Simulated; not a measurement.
**Si₃NH₆Cl: one change and its effect**

System: Si₃NH₆Cl.
Method of run 1: RKS PBE0-D4/def2-TZVPP.

The geometry comes from this level: PBE0-D4/def2-TZVP. Text and figures count atoms from 1; the logs count them from 0 in places.

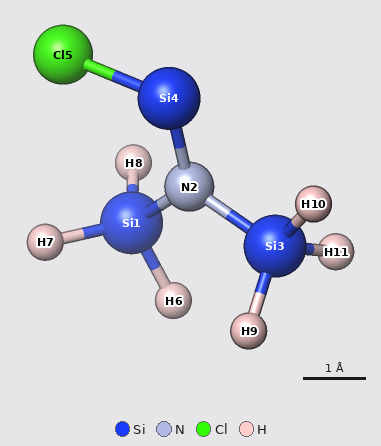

The structure (ball-and-stick view, seen at a tilt; atoms are numbered from 1 in the order of the input).

### Input file, run 1
```yaml
crystal:
  periodic: [false, false, false]
  atoms:
    - {symbol: Si, position_ang: [-1.347035, -0.201173, 0.399523]}
    - {symbol: N, position_ang: [0.169350, 0.232462, -0.385834]}
    - {symbol: Si, position_ang: [1.646201, -0.311804, 0.389741]}
    - {symbol: Si, position_ang: [0.332605, 1.138267, -1.842438]}
    - {symbol: Cl, position_ang: [-1.700603, 1.493313, -2.289360]}
    - {symbol: H, position_ang: [-0.959469, -0.972019, 1.613489]}
    - {symbol: H, position_ang: [-2.100121, 1.003285, 0.817086]}
    - {symbol: H, position_ang: [-2.176206, -1.064742, -0.471693]}
    - {symbol: H, position_ang: [1.750168, 0.252378, 1.758661]}
    - {symbol: H, position_ang: [2.780202, 0.166442, -0.442648]}
    - {symbol: H, position_ang: [1.670307, -1.793508, 0.473971]}
basis:
  gaussian: {orbitals: def2-TZVPP}
hamiltonian: {xc: pbe0, dispersion: d4}
output: {orbitals: {seedname: orbitals}}
```

Hardware: 4 CPU threads, shared host.

### Output (run 1)
```
Functional definition: PBE0
  parameter a = 0.25
  parameter kappa = 0.804
  parameter beta = 0.06672455060314922
  exchange = (1 - a)*pbe_x(kappa = kappa, mu = beta*pi^2/3) + a*exact_x
  correlation = pbe_c(beta = beta)
1707 factors; their error is unknown
mean field evaluation 1: about -37724.0009 eV, gradient 6.2e1 eV
mean field evaluation 2: about -37696.0851 eV, gradient 1.2e2 eV
mean field evaluation 4: about -37731.2348 eV, gradient 5.9e0 eV
mean field evaluation 8: about -37731.3929 eV, gradient 2.0e-1 eV
mean field evaluation 16: about -37731.3930 eV, gradient 2.4e-5 eV
mean field -37731.39296503 eV, -1386.6031162083 hartree, gradient 2.4e-5 eV, S^2 0.000000; 0 other end points of the search recorded, 0 dependent functions left out
reference -37731.39300189 eV, -1386.6031175626 hartree; 36, 36 occupied and 247, 247 virtual orbitals, 1707 factors
Total energy: -37731.72951235 eV, -1386.6154840942 hartree
```

The input of run 2 differs as follows (lines with − go, lines with + come):
```diff
-  gaussian: {orbitals: def2-TZVPP}
+  gaussian: {orbitals: def2-SVP}
```

How does run 2 compare with run 1?

The total energy of run 2 is 335.8 kcal/mol higher, which measures the change of settings and not a stability. The HOMO goes from −7.25 to −7.18 eV. The LUMO goes from −2.04 to −1.93 eV. The basis functions go from 283 to 116.

### Output (run 2)
```
Functional definition: PBE0
  parameter a = 0.25
  parameter kappa = 0.804
  parameter beta = 0.06672455060314922
  exchange = (1 - a)*pbe_x(kappa = kappa, mu = beta*pi^2/3) + a*exact_x
  correlation = pbe_c(beta = beta)
1104 factors; integrals over basis functions are off by at most 1.2e-3 eV
mean field evaluation 1: about -37711.5956 eV, gradient 5.0e1 eV
mean field evaluation 2: about -37694.0323 eV, gradient 9.4e1 eV
mean field evaluation 4: about -37716.7479 eV, gradient 3.8e0 eV
mean field evaluation 8: about -37716.8310 eV, gradient 2.2e-1 eV
mean field evaluation 16: about -37716.8311 eV, gradient 2.4e-5 eV
mean field -37716.83112223 eV, -1386.0679783558 hartree, gradient 2.4e-5 eV, S^2 0.000000; 0 other end points of the search recorded, 0 dependent functions left out
reference -37716.83115274 eV, -1386.0679794768 hartree; 36, 36 occupied and 80, 80 virtual orbitals, 1104 factors
Total energy: -37717.16766321 eV, -1386.0803460084 hartree
```

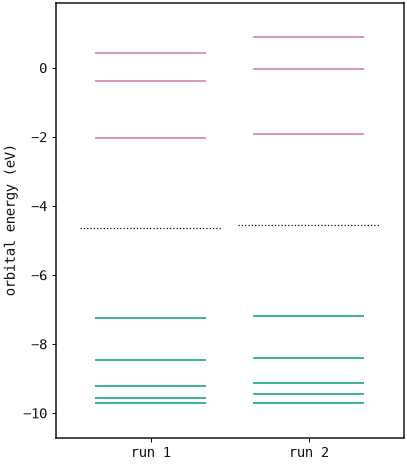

The five highest filled and three lowest empty orbital energies of the two runs; the dotted lines part filled from empty levels. The HOMO–LUMO gap is 5.22 eV in run 1 and 5.25 eV in run 2.

### The two runs side by side

| quantity | run 1 | run 2 |
| --- | --- | --- |
| outcome | converged | converged |
| total energy (hartree) | −1386.615484 | −1386.080346 |
| HOMO (eV) | −7.25 | −7.18 |
| LUMO (eV) | −2.04 | −1.93 |
| basis functions | 283 | 116 |
| wall time (shared host) | 7.1 s | 2.1 s |
